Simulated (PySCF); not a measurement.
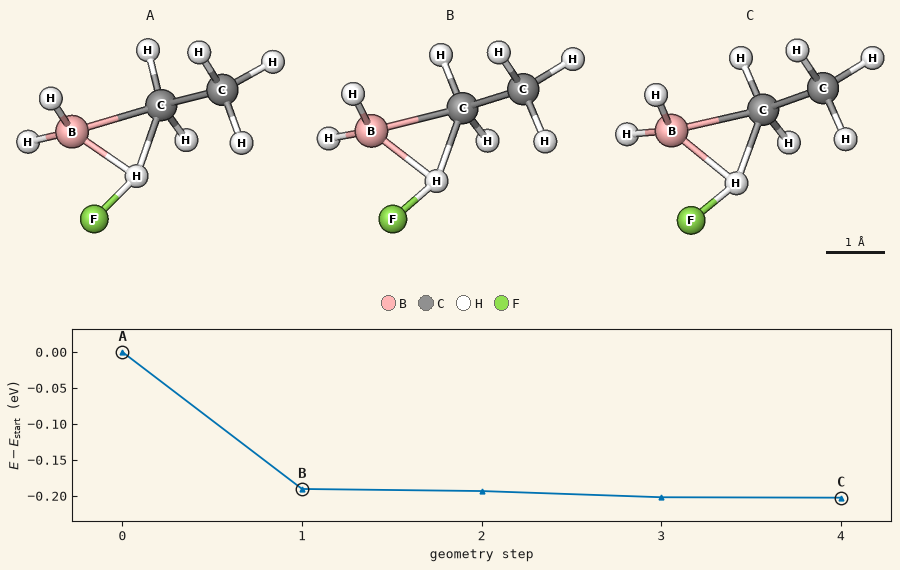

Frames of a relaxation of C2H8BF (coarse preliminary run), marked on the history of the run. The picture is a ball-and-stick view, seen from a free direction.

The reaction that was planned forms B1–F7, C2–H6 and breaks B1–C2, H6–F7 (atoms numbered from 1 in input order).

Level of theory: PySCF 2.14.0, RKS PBE0-D4/def2-SVP, partitioned rational-function steps on a Bofill-updated Hessian. 

> Describe the path.

After 4 geometry steps the energy has fallen by 0.202 eV. An H atom moves most after the best rigid fit: 0.18 Å. Largest moves by element: H 0.18 Å, F 0.11 Å, C 0.10 Å, B 0.03 Å. Among the contacts that change: B–H 1.361 → 1.454 Å, B–H 1.175 → 1.207 Å, F–H 1.147 → 1.133 Å, C–C 1.537 → 1.525 Å. Among the angles between lasting bonds that change: B–C–H 100.4° → 89.2°, C–B–H 114.0° → 110.0°, H–B–H 118.8° → 115.0°. From step 0 to 1: an H atom moves most (0.15 Å), energy −0.190 eV. From step 1 to 4: an H atom moves most (0.08 Å), energy −0.012 eV.

The PySCF run behind this (12 atoms in its input) took 71 s on 4 threads of Intel Xeon at 2.5 GHz. The host was shared with other jobs, which can slow a run.
